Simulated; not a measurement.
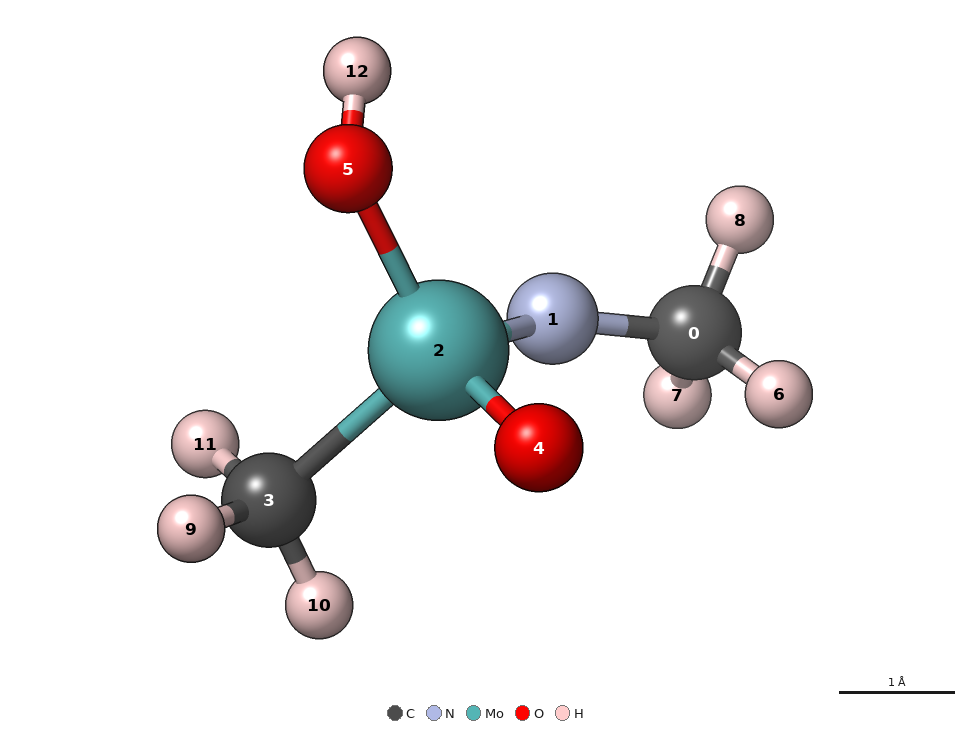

The structure as it stands in the input. Atoms are numbered from 0, in the order of the input.

The calculation was set up as follows.

```yaml
crystal:
  periodic: [false, false, false]
  atoms:
    - {symbol: C, position_ang: [-1.571463, -0.840829, 1.465624]}
    - {symbol: N, position_ang: [-0.471648, -0.211496, 0.825755]}
    - {symbol: Mo, position_ang: [0.172509, 0.837627, -0.381623]}
    - {symbol: C, position_ang: [1.274187, -0.468373, -1.623459]}
    - {symbol: O, position_ang: [-1.088759, 1.446464, -1.312509]}
    - {symbol: O, position_ang: [1.311167, 2.146323, 0.355085]}
    - {symbol: H, position_ang: [-2.523909, -0.562817, 0.999967]}
    - {symbol: H, position_ang: [-1.459376, -1.928546, 1.405758]}
    - {symbol: H, position_ang: [-1.603450, -0.569256, 2.525939]}
    - {symbol: H, position_ang: [1.711830, 0.112390, -2.441116]}
    - {symbol: H, position_ang: [0.635409, -1.247614, -2.042781]}
    - {symbol: H, position_ang: [2.069236, -0.940265, -1.040464]}
    - {symbol: H, position_ang: [1.564766, 2.191595, 1.278823]}
basis:
  gaussian: {orbitals: def2-SVP}
hamiltonian: {xc: {name: BLYP}}
md: {timestep: 0.5 fs, n_steps: 30, ensemble: nvt_langevin, temperature: 700, initial_velocities: maxwell_boltzmann, friction: 0.01, seed: 541}
```

It was started with:

```sh
dft run in.yaml --threads 4 --pin off --events-out ev --progress --plain --max-ram 11315MiB
```

What the program printed (its end):

```
mean field -9622.05395411 eV, -353.6039607510 hartree, gradient 1.3e-5 eV, S^2 0.000000; 0 other end points of the search recorded, 0 dependent functions left out
the calculation of the forces begins
reference -9622.05440672 eV, -353.6039773841 hartree; 28, 28 occupied and 108, 108 virtual orbitals, 1483 factors
1483 factors; their error is unknown
mean field -9622.05395411 eV, -353.6039607510 hartree, gradient 2.9e-5 eV, S^2 0.000000; 1 other end points of the search recorded, 0 dependent functions left out
the calculation of the forces begins
reference -9622.05440672 eV, -353.6039773841 hartree; 28, 28 occupied and 108, 108 virtual orbitals, 1483 factors
md step    30: t =    15.00 fs  T =   474.1 K  F+E_penalty+E_count = -9622.05395411 eV  E_kin = 0.796598 eV  (39 SCF iters)
Total energy: -9622.05440672 eV, -353.6039773841 hartree
Atom 0 at    -1.554297    -0.976803     1.496494 Å, force     1.971108    -0.371805    -2.538933 eV/Å
Atom 1 at    -0.402701    -0.235536     0.917113 Å, force    -0.201517     1.067283    -2.006419 eV/Å
Atom 2 at     0.176608     0.866345    -0.426700 Å, force    -1.206689     0.347185     1.774043 eV/Å
Atom 3 at     1.285617    -0.506738    -1.676842 Å, force    -0.244243     0.533050    -0.031914 eV/Å
Atom 4 at    -1.145920     1.588873    -1.338530 Å, force     1.548481    -1.053457     1.048382 eV/Å
Atom 5 at     1.419867     2.102691     0.421714 Å, force    -0.783960    -0.567934    -1.986704 eV/Å
Atom 6 at    -2.392213    -0.973669     0.749408 Å, force     0.024278    -0.064930     0.612319 eV/Å
Atom 7 at    -1.122266    -2.007933     1.601948 Å, force    -0.686211     0.116896     0.261498 eV/Å
Atom 8 at    -1.779574    -0.549385     2.440740 Å, force    -0.711320     0.491049     1.516046 eV/Å
Atom 9 at     2.023510     0.003753    -2.331547 Å, force    -0.234134     0.162464    -0.133500 eV/Å
Atom 10 at     0.657368    -1.208843    -2.261907 Å, force     0.068528     0.014958     0.087968 eV/Å
Atom 11 at     1.854286    -1.027500    -0.907892 Å, force     0.354469    -0.654469     0.318059 eV/Å
Atom 12 at     1.619949     2.257532     1.341957 Å, force     0.101210    -0.020290     1.079155 eV/Å
Dipole moment:     0.142811    -0.366950     0.531913 e Å
```

The run converged.

The run behind this (13 atoms in its input) took 55 s of wall time on 4 threads of Arm Neoverse V2. The host was shared with other jobs. The program was a development build.
